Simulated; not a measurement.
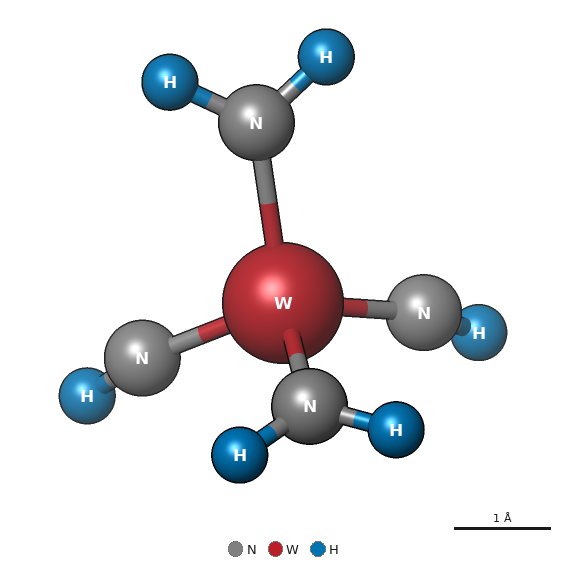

The picture shows the input geometry.

The calculation was set up as follows.

```yaml
crystal:
  periodic: [false, false, false]
  atoms:
    - {symbol: N, position_ang: [-1.628774, 0.000139, -0.918386]}
    - {symbol: W, position_ang: [-0.077668, -0.151123, -0.105778]}
    - {symbol: N, position_ang: [0.761645, -1.687439, -0.262042]}
    - {symbol: N, position_ang: [-0.407790, 0.124929, 1.805429]}
    - {symbol: N, position_ang: [1.098573, 1.219228, -0.864975]}
    - {symbol: H, position_ang: [-2.414139, -0.287492, -1.479384]}
    - {symbol: H, position_ang: [0.911875, -2.635756, -0.565975]}
    - {symbol: H, position_ang: [0.113531, -0.333523, 2.534693]}
    - {symbol: H, position_ang: [-1.214718, 0.604386, 2.169792]}
    - {symbol: H, position_ang: [2.092851, 1.104313, -0.974351]}
    - {symbol: H, position_ang: [0.764604, 2.042339, -1.339023]}
basis:
  gaussian: {orbitals: def2-SVP}
hamiltonian: {xc: {name: BLYP}, dispersion: d3bj}
md: {timestep: 0.5 fs, n_steps: 30, ensemble: nvt_nose_hoover, temperature: 300, initial_velocities: maxwell_boltzmann, seed: 105}
```

It was started with:

```sh
dft run in.yaml --threads 4 --pin off --events-out ev --progress --plain --max-ram 10444MiB
```

What the program printed (its end):

```
mean field -7879.55027816 eV, -289.5681317715 hartree, gradient 9.6e-6 eV, S^2 0.000000; 0 other end points of the search recorded, 0 dependent functions left out
the calculation of the forces begins
reference -7879.55072390 eV, -289.5681481520 hartree; 24, 24 occupied and 94, 94 virtual orbitals, 1343 factors
1343 factors; their error is unknown
mean field -7879.55027816 eV, -289.5681317715 hartree, gradient 1.7e-5 eV, S^2 0.000000; 1 other end points of the search recorded, 0 dependent functions left out
the calculation of the forces begins
reference -7879.55072390 eV, -289.5681481520 hartree; 24, 24 occupied and 94, 94 virtual orbitals, 1343 factors
md step    30: t =    15.00 fs  T =   183.9 K  F+E_penalty+E_count = -7880.09897301 eV  E_kin = 0.213947 eV  conserved = -7879.88605798 eV  (36 SCF iters, 7 dispersion substeps)
Total energy: -7880.09941875 eV, -289.5883123158 hartree
Atom 0 at    -1.652585    -0.031490    -0.960371 Å, force    -0.139790    -0.007257    -0.116570 eV/Å
Atom 1 at    -0.074732    -0.149410    -0.110102 Å, force    -0.257839     0.076477     0.013296 eV/Å
Atom 2 at     0.762320    -1.764976    -0.192925 Å, force    -0.635070     0.256360    -0.606042 eV/Å
Atom 3 at    -0.390730     0.134616     1.867174 Å, force     0.144039    -1.278255     0.482457 eV/Å
Atom 4 at     1.114516     1.297859    -0.882843 Å, force    -0.424650     0.217087    -0.401480 eV/Å
Atom 5 at    -2.582880    -0.083214    -1.448071 Å, force     1.088113    -0.063798     0.513796 eV/Å
Atom 6 at     0.636473    -2.681212    -0.684973 Å, force     0.201281     0.531067     0.455470 eV/Å
Atom 7 at    -0.090768    -0.693193     2.461372 Å, force    -0.262925     1.089362    -0.609290 eV/Å
Atom 8 at    -1.213240     0.556577     2.338824 Å, force     0.367696    -0.015778    -0.431955 eV/Å
Atom 9 at     2.131582     1.308231    -1.059394 Å, force    -0.258832    -0.268757     0.221006 eV/Å
Atom 10 at     0.700332     2.064391    -1.460047 Å, force     0.177975    -0.536508     0.479311 eV/Å
Dipole moment:    -0.200094     0.095462    -0.061750 e Å
```

The calculation finished and met its thresholds.

Time and hardware: the calculation behind this (11 atoms in its input) took 51 s of wall time on 4 threads of Intel Xeon Platinum 8259CL. The host was shared, so the time is rough. The program was a development build.
